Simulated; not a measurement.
**CH₃Al + H₂O: a complex and its separated parts**

Aim: how far the complex at one end of a reaction step lies below its separated, relaxed parts, level by level.

The runs use an electronic-structure code, Gaussian basis; PBE0-D4/def2-TZVP structures, single points in def2-TZVPP, no counterpoise correction.

Levels: SPW92, PBE-D4, BLYP-D4, r2SCAN-D4, B97M-V, PBE0-D4, B3LYP-D4, r2SCAN0-D4, BHLYP-D4, CAM-B3LYP-D4, wB97X-V, wB97M-V, B2PLYP, PBE-QIDH, RPA on PBE, Hartree-Fock, MP2, CCSD, CCSD(T).

Cores are frozen in the correlated methods. B3LYP uses VWN-RPA correlation. B2PLYP carries no dispersion term here.

56 further runs of the same task are left out: 56 set aside as unsound or not needed.

## (1) Where the work starts

The complex: 8 atoms, charge 0, spin multiplicity 1.

Atoms are counted from 1 here; the program's logs count them from 0.

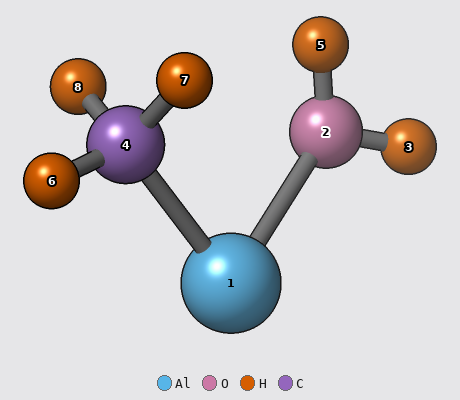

The starting geometry (aluminium blue, oxygen pink, hydrogen orange, carbon purple); atoms are numbered from 1 in the order of the file.

Coordinates:

```
Al   -0.96260   -1.08903    0.53354
O    -0.00418   -0.83536   -1.38779
H     0.11981   -1.59832   -1.96022
C    -0.10663    0.66820    1.01214
H     0.72999   -0.22164   -1.51555
H    -0.37977    1.01801    2.01320
H     0.99124    0.59309    0.99600
H    -0.38766    1.46517    0.30859
```

Its parts: CH₃Al holds atoms 1, 4, 6, 7, 8; H₂O holds atoms 2, 3, 5. Each part counts its atoms afresh in its own runs.

## (2) Relaxing CH₃Al alone

File relax-a/in.yaml:

```yaml
crystal:
  periodic: [false, false, false]
  atoms:
    - {symbol: Al, position_ang: [-0.962597, -1.089033, 0.533537]}
    - {symbol: C, position_ang: [-0.106634, 0.668198, 1.012135]}
    - {symbol: H, position_ang: [-0.379773, 1.018005, 2.013204]}
    - {symbol: H, position_ang: [0.991244, 0.593088, 0.995997]}
    - {symbol: H, position_ang: [-0.387662, 1.465168, 0.308589]}
basis:
  gaussian: {orbitals: def2-TZVP}
hamiltonian: {xc: pbe0, dispersion: d4}
relax: {f_tol: 0.005, max_steps: 200}
```

Run with:

```
$ dft run in.yaml --threads 2 --pin off --events-out ev --progress --plain --max-ram 4352MiB
```

After this run come: Relaxing H₂O alone; SPW92/def2-TZVPP; PBE-D4/def2-TZVPP; BLYP-D4/def2-TZVPP; r2SCAN-D4/def2-TZVPP; B97M-V/def2-TZVPP; PBE0-D4/def2-TZVPP; B3LYP-D4/def2-TZVPP; r2SCAN0-D4/def2-TZVPP; BHLYP-D4/def2-TZVPP; CAM-B3LYP-D4/def2-TZVPP; wB97X-V/def2-TZVPP; wB97M-V/def2-TZVPP; B2PLYP/def2-TZVPP; PBE-QIDH/def2-TZVPP; RPA on PBE/def2-TZVPP; CCSD(T)/def2-TZVPP; Vibrations of CH₃Al; Vibrations of H₂O.

Q: Predict the outcome of this session. Wanted: complex less parts, CCSD(T)/def2-TZVPP; with zero-point energy; largest T1 diagnostic.

As calculated:

```
                              quantity         value
complex less parts, CCSD(T)/def2-TZVPP  -35.0 kJ/mol
                with zero-point energy  -26.5 kJ/mol
                 largest T1 diagnostic         0.012
```

In words: At CCSD(T) the complex lies 35.0 kJ/mol below its parts. Among the functionals BLYP-D4 lands nearest to CCSD(T) (-1.1 kJ/mol) and SPW92 farthest (-31.2 kJ/mol). Mean unsigned error by rung: LDA 31.2, GGA 5.1, meta-GGA 8.5, hybrid 5.3, range-separated hybrid 4.9, double hybrid 3.1 kJ/mol. PBE-D4 gives a relative energy 9.1 kJ/mol too low, outside chemical accuracy (1 kcal/mol, 4.2 kJ/mol). No counterpoise was applied, and triple zeta lacks some correlation, so the CCSD(T) reference has a basis error of its own, and close matches with it are partly luck. The restricted Hartree–Fock reference is unstable towards an unrestricted one at one or more of these structures.

Run times: 122 of the runs behind this (inputs of 3 to 8 atoms) needed 0.1 to 73 s of wall time each (median 2.2 s), on 2 threads of Arm Neoverse V1. Among them: BLYP-D4/def2-TZVPP (5 runs, 3 to 8 atoms), 0.25 to 1.9 s each; PBE0-D4/def2-TZVPP (5 runs, 3 to 8 atoms), 0.25 to 2.6 s each; PBE0-D4/def2-TZVP relaxation (2 runs, 3 to 5 atoms), 1.1 to 4.2 s each; r2SCAN0-D4/def2-TZVPP (5 runs, 3 to 8 atoms), 0.6 to 4.6 s each; wB97M-V/def2-TZVPP (5 runs, 3 to 8 atoms), 0.65 to 9 s each; PBE0-D4/def2-TZVP vibrational analysis (5 runs, 3 to 8 atoms), 1 to 73 s each. The times give a sense of scale, and aren't a controlled comparison. The hosts were shared, so the times are rough. The program was a development build.
